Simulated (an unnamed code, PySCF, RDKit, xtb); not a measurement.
# Si2NH7S: a search for the lowest isomer, part 3 of 3

Task: start from the formula Si2NH7S, draw up candidate structures, narrow them down in stages, and characterise the one that lies lowest at 298.15 K.

xtb, the unnamed code and PySCF; isolated molecules.

## 16. Electronic excitations (TD-B3LYP/def2-SVPD)

An in-house driver calls PySCF's response routines at TD-B3LYP/def2-SVPD; it has no typed input.

The log of the run:

```text
coarse grid: 10280 points
cycle   1  E = -1035.7670819989  dE =  1.912e-02  |g| = 4.743e-01  |ddm| = 4.003e+00
cycle   2  E = -1035.7012837238  dE =  6.580e-02  |g| = 7.112e-01  |ddm| = 1.302e+00
cycle   3  E = -1035.8172524737  dE = -1.160e-01  |g| = 8.649e-02  |ddm| = 7.812e-01
cycle   4  E = -1035.8191668464  dE = -1.914e-03  |g| = 2.871e-02  |ddm| = 1.617e-01
cycle   5  E = -1035.8194272000  dE = -2.604e-04  |g| = 4.633e-03  |ddm| = 5.286e-02
cycle   6  E = -1035.8194345519  dE = -7.352e-06  |g| = 1.035e-03  |ddm| = 1.022e-02
final grid: 84200 points
cycle   7  E = -1035.9316968676  dE = -7.027e-06  |g| = 2.969e-03  |ddm| = 4.206e-02
cycle   8  E = -1035.9316931346  dE =  3.733e-06  |g| = 5.034e-03  |ddm| = 8.499e-03
cycle   9  E = -1035.9316989384  dE = -5.804e-06  |g| = 2.774e-04  |ddm| = 5.064e-03
cycle  10  E = -1035.9316989611  dE = -2.274e-08  |g| = 6.367e-05  |ddm| = 5.569e-04
cycle  11  E = -1035.9316989624  dE = -1.317e-09  |g| = 1.921e-05  |ddm| = 1.744e-04
cycle  12  E = -1035.9316989625  dE = -1.264e-10  |g| = 4.542e-06  |ddm| = 4.415e-05
converged SCF energy = -1035.9316989625

Static polarisability (au): isotropic 85.429, principal 73.546 80.155 102.586

Singlet excitations
state   eV       nm        f      main configurations
  1   5.7815    214.4   0.02326   H->L 0.81, H->L+1 0.12
  2   6.0515    204.9   0.01228   H->L+1 0.52, H-1->L 0.29, H->L 0.09
  3   6.2813    197.4   0.03284   H->L+2 0.76, H-1->L 0.10
  4   6.3609    194.9   0.00063   H-1->L 0.59, H->L+1 0.29
  5   6.6247    187.2   0.00956   H-1->L+1 0.82
  6   6.9031    179.6   0.11264   H-1->L+2 0.65, H->L+3 0.10, H-1->L+1 0.09
  7   7.0115    176.8   0.00188   H->L+3 0.63, H->L+4 0.12, H-1->L+2 0.10
  8   7.1456    173.5   0.02132   H->L+4 0.74, H->L+3 0.09

Triplet excitations (Tamm-Dancoff, eV): 5.4570 5.6752 5.9426
```

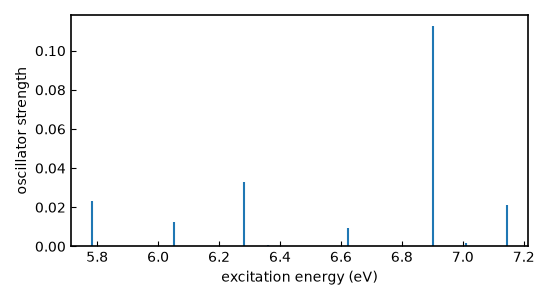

Vertical excitations as sticks.

The roots found:

```tsv
excited state	energy (eV)	strength
1	5.782	0.0233
2	6.051	0.0123
3	6.281	0.0328
4	6.361	0.0006
5	6.625	0.0096
6	6.903	0.1126
7	7.011	0.0019
8	7.146	0.0213
```

## 17. NMR shieldings (GIAO PBE0/pcSseg-1)

An in-house driver calls PySCF's response routines at GIAO PBE0/pcSseg-1; it has no typed input.

The log of the run:

```text
coarse grid: 10280 points
cycle   1  E = -1035.6428377278  dE =  2.586e-02  |g| = 4.350e-01  |ddm| = 2.948e+00
cycle   2  E = -1035.6107097107  dE =  3.213e-02  |g| = 5.854e-01  |ddm| = 8.399e-01
cycle   3  E = -1035.6846871761  dE = -7.398e-02  |g| = 7.147e-02  |ddm| = 5.009e-01
cycle   4  E = -1035.6858933871  dE = -1.206e-03  |g| = 2.407e-02  |ddm| = 1.023e-01
cycle   5  E = -1035.6860340574  dE = -1.407e-04  |g| = 3.472e-03  |ddm| = 3.153e-02
cycle   6  E = -1035.6860368377  dE = -2.780e-06  |g| = 9.742e-04  |ddm| = 5.667e-03
final grid: 84200 points
cycle   7  E = -1035.7072237347  dE = -9.693e-06  |g| = 5.780e-03  |ddm| = 1.528e-02
cycle   8  E = -1035.7072146585  dE =  9.076e-06  |g| = 8.599e-03  |ddm| = 1.182e-02
cycle   9  E = -1035.7072307962  dE = -1.614e-05  |g| = 6.575e-04  |ddm| = 7.072e-03
cycle  10  E = -1035.7072308835  dE = -8.732e-08  |g| = 1.078e-04  |ddm| = 7.509e-04
cycle  11  E = -1035.7072308863  dE = -2.796e-09  |g| = 2.390e-05  |ddm| = 1.550e-04
cycle  12  E = -1035.7072308865  dE = -1.628e-10  |g| = 8.812e-06  |ddm| = 4.098e-05
converged SCF energy = -1035.7072308865

GIAO shielding tensors (ppm)
atom      isotropic    diamagn.    paramagn.     s11        s22        s33       span
  0 N      240.228     325.593     -85.365    202.826    247.734    270.123     67.297
  1 S      667.863    1059.444    -391.581    544.068    672.934    786.587    242.519
  2 Si     402.077     879.467    -477.389    361.768    373.675    470.789    109.021
  3 Si     369.348     878.152    -508.804    298.914    377.968    431.162    132.248
  4 H       26.571      27.039      -0.468     22.821     24.654     32.239      9.418
  5 H       26.694      30.338      -3.644     23.710     25.785     30.587      6.878
  6 H       26.539      31.117      -4.578     22.716     24.938     31.964      9.247
  7 H       31.518      30.381       1.136     22.853     29.720     41.980     19.127
  8 H       26.125      28.782      -2.656     21.991     25.750     30.636      8.645
  9 H       26.098      25.112       0.986     21.594     24.893     31.807     10.213
 10 H       30.513      35.476      -4.963     23.278     27.844     40.418     17.140
```

Isotropic shieldings, averaged over atoms that the bond graph makes equivalent (absolute, not shifts):

```tsv
atoms	shielding (ppm)
N1	240.2
S2	667.9
Si3	402.1
Si4	369.3
H5, H6, H7	26.60
H8	31.52
H9, H10	26.11
H11	30.51
```

## 18. The cation at the same geometry (PBE0/def2-TZVPD)

The input, input.yaml:

```yaml
crystal:
  periodic: [false, false, false]
  atoms:
    - {symbol: N, position_ang: [1.788782, -2.827666, 1.467291]}
    - {symbol: S, position_ang: [2.991110, -1.707812, -1.365895]}
    - {symbol: Si, position_ang: [0.241362, -2.651316, 2.260873]}
    - {symbol: Si, position_ang: [2.152971, -3.299275, -0.164681]}
    - {symbol: H, position_ang: [0.177380, -3.451454, 3.520052]}
    - {symbol: H, position_ang: [-0.797833, -3.132635, 1.310185]}
    - {symbol: H, position_ang: [-0.044866, -1.229601, 2.622767]}
    - {symbol: H, position_ang: [2.595387, -2.519968, 2.010277]}
    - {symbol: H, position_ang: [0.880967, -3.807752, -0.741323]}
    - {symbol: H, position_ang: [3.223807, -4.331480, -0.221528]}
    - {symbol: H, position_ang: [1.910703, -0.898851, -1.257759]}
basis:
  gaussian:
    orbitals: def2-TZVPD
total_charge: 1
magnetization:
  spin_polarized: true
  initial_magnetization: 1
hamiltonian:
  xc: {name: PBE0}
```

The run is started by

```bash
dft run input.yaml --threads 2 --pin off --max-ram 4350MiB --events-out events.jsonl --progress --plain --runs-dir runs
```

The log of the run (excerpt; [...] marks lines left out):

```text
Warning: RAYON_NUM_THREADS=2 ignored (pool sized by the plan → 2); use --threads N
[... 2 set-up lines as earlier in the session ...]
[...]
1443 factors; their error is unknown
[...]
mean field -28176.77218276 eV, -1035.4772788143 hartree, gradient 5.3e-5 eV, S^2 0.761856; 2 other end points of the search recorded, 0 dependent functions left out
reference -28176.77222544 eV, -1035.4772803828 hartree; 29, 28 occupied and 203, 204 virtual orbitals, 1443 factors
Total energy: -28176.77222544 eV, -1035.4772803828 hartree
```

Wall time 17 s (2 threads of Intel Xeon Platinum 8488C (Sapphire Rapids), shared host); peak memory 0.88 GiB.

Difference from the parent: 9.23 eV.

## 19. The anion at the same geometry (PBE0/def2-TZVPD)

The input, input.yaml:

```yaml
crystal:
  periodic: [false, false, false]
  atoms:
    - symbol: N
      position_ang: [1.788782, -2.827666, 1.467291]
    - symbol: S
      position_ang: [2.991110, -1.707812, -1.365895]
    - symbol: Si
      position_ang: [0.241362, -2.651316, 2.260873]
    - symbol: Si
      position_ang: [2.152971, -3.299275, -0.164681]
    - symbol: H
      position_ang: [0.177380, -3.451454, 3.520052]
    - symbol: H
      position_ang: [-0.797833, -3.132635, 1.310185]
    - symbol: H
      position_ang: [-0.044866, -1.229601, 2.622767]
    - symbol: H
      position_ang: [2.595387, -2.519968, 2.010277]
    - symbol: H
      position_ang: [0.880967, -3.807752, -0.741323]
    - symbol: H
      position_ang: [3.223807, -4.331480, -0.221528]
    - symbol: H
      position_ang: [1.910703, -0.898851, -1.257759]
basis:
  gaussian:
    orbitals: def2-TZVPD
total_charge: -1
magnetization:
  spin_polarized: true
  initial_magnetization: 1
hamiltonian:
  xc: {name: PBE0}
scf:
  lower_state_search: off
```

The run is started by

```bash
dft run input.yaml --threads 2 --pin off --max-ram 4350MiB --events-out events.jsonl --progress --plain --runs-dir runs
```

The log of the run (excerpt; [...] marks lines left out):

```text
Warning: RAYON_NUM_THREADS=2 ignored (pool sized by the plan → 2); use --threads N
[... 2 set-up lines as earlier in the session ...]
[...]
1443 factors; their error is unknown
[...]
mean field -28185.23224689 eV, -1035.7881804366 hartree, gradient 3.1e-6 eV, S^2 0.750577; 0 other end points of the search recorded, 0 dependent functions left out
reference -28185.23229709 eV, -1035.7881822815 hartree; 30, 29 occupied and 202, 203 virtual orbitals, 1443 factors
Total energy: -28185.23229709 eV, -1035.7881822815 hartree
Checks for a lower state left out: stability, starts, cluster_reference, orbital_swaps, neighbouring_geometries, increment
```

It took 11 s on 2 threads of Intel Xeon Platinum 8488C (Sapphire Rapids), shared host; peak memory 0.8 GiB.

Parent less the species with the added electron: -0.77 eV. The extra electron isn't bound at this geometry, so the number measures the basis, not the molecule.

## 20. The triplet at the same geometry (PBE0/def2-TZVPD)

Edit input.yaml of step 19 so:

```diff
@@ -3,3 +3,3 @@
   atoms:
-    - symbol: N
+    - symbol: "N"
       position_ang: [1.788782, -2.827666, 1.467291]
@@ -26,11 +26,4 @@
 basis:
-  gaussian:
-    orbitals: def2-TZVPD
-total_charge: -1
-magnetization:
-  spin_polarized: true
-  initial_magnetization: 1
-hamiltonian:
-  xc: {name: PBE0}
-scf:
-  lower_state_search: off
+  gaussian: {orbitals: def2-TZVPD}
+magnetization: {spin_polarized: true, initial_magnetization: 2}
+hamiltonian: {xc: pbe0}
```

The run is started by

```bash
dft run input.yaml --threads 2 --pin off --max-ram 4350MiB --events-out events.jsonl --progress --plain --runs-dir runs
```

The log of the run (excerpt; [...] marks lines left out):

```text
Warning: RAYON_NUM_THREADS=2 ignored (pool sized by the plan → 2); use --threads N
[... 2 set-up lines as earlier in the session ...]
[...]
1443 factors; their error is unknown
[...]
mean field -28180.52396945 eV, -1035.6151544320 hartree, gradient 2.4e-5 eV, S^2 2.007208; 7 other end points of the search recorded, 0 dependent functions left out
reference -28180.52402974 eV, -1035.6151566477 hartree; 30, 28 occupied and 202, 204 virtual orbitals, 1443 factors
Total energy: -28180.52402974 eV, -1035.6151566477 hartree
```

Wall time 38 s (2 threads of Intel Xeon Platinum 8488C (Sapphire Rapids), shared host); peak memory 0.92 GiB.

It lies 5.48 eV above the singlet.

## 21. Results

The summary covers parts 1 to 3.

```
                                                        quantity                                                                                value
                                          lowest structure found                                                          [SiH3]N[SiH2]S, singlet, C1
                                                   next finalist                                    N[SiH2]S[SiH3], singlet, 0.6 kcal/mol higher in G
                       share at equilibrium, among the finalists                                                                               59.4 %
                                                          funnel  85 starts, 78 minima at GFN2-xTB, 14 screening runs, 4 rescued, 6 relaxed, 4 ranked
harmonic wavenumbers, lowest and highest (B3LYP-D3(BJ)/def2-SVP)                                                                     32 and 3554 cm⁻¹
                             rotational constants, same geometry                                                        0.2989, 0.04355, 0.04071 cm⁻¹
                                 dipole moment (PBE0/def2-TZVPD)                                                                               1.20 D
                                   HOMO energy (PBE0/def2-TZVPD)                                                                             -7.39 eV
                                   LUMO energy (PBE0/def2-TZVPD)                                                                             -0.32 eV
                                 HOMO–LUMO gap (PBE0/def2-TZVPD)                                                                              7.07 eV
                          lowest excitation (TD-B3LYP/def2-SVPD)                                                                  5.78 eV (f = 0.023)
                    strongest of the states computed, same level                                                                  6.90 eV (f = 0.113)
             lowest triplet excitation, same level, Tamm-Dancoff                                                                              5.46 eV
                                      vertical ionisation energy                                                                              9.23 eV
                                      vertical electron affinity                                   -0.77 eV (unbound: the value depends on the basis)
                                   vertical triplet less singlet                                                                             +5.48 eV
```

`[SiH3]N[SiH2]S` comes out lowest. Its margin of 0.6 kcal/mol is inside the likely error of CCSD(T)/def2-SVP + MP2/def2-TZVPP - MP2/def2-SVP with harmonic terms (about 1.5 kcal/mol), so the order of the first two is not settled. The thermal terms turn the order: in electronic energy alone `N[SiH2]S[SiH3]` is lowest. With modes this soft, harmonic terms can't settle so small a difference. GFN2-xTB and HF/def2-SVP already put its bonding pattern lowest among the structures in one piece; HF/STO-3G and r2SCAN-D4/def2-SVP favour the singlet N[SiH2]S[SiH3]; B3LYP-D3(BJ)/def2-SVP and MP2/def2-SVP favour the singlet N[SiH2]S[SiH3]. 5 minima inside the window were never screened. The search is not exhaustive (a finite list of starts, one conformer a finalist), so a lower isomer can't be ruled out. Patterns outside the rules of the enumeration were met only by chance.
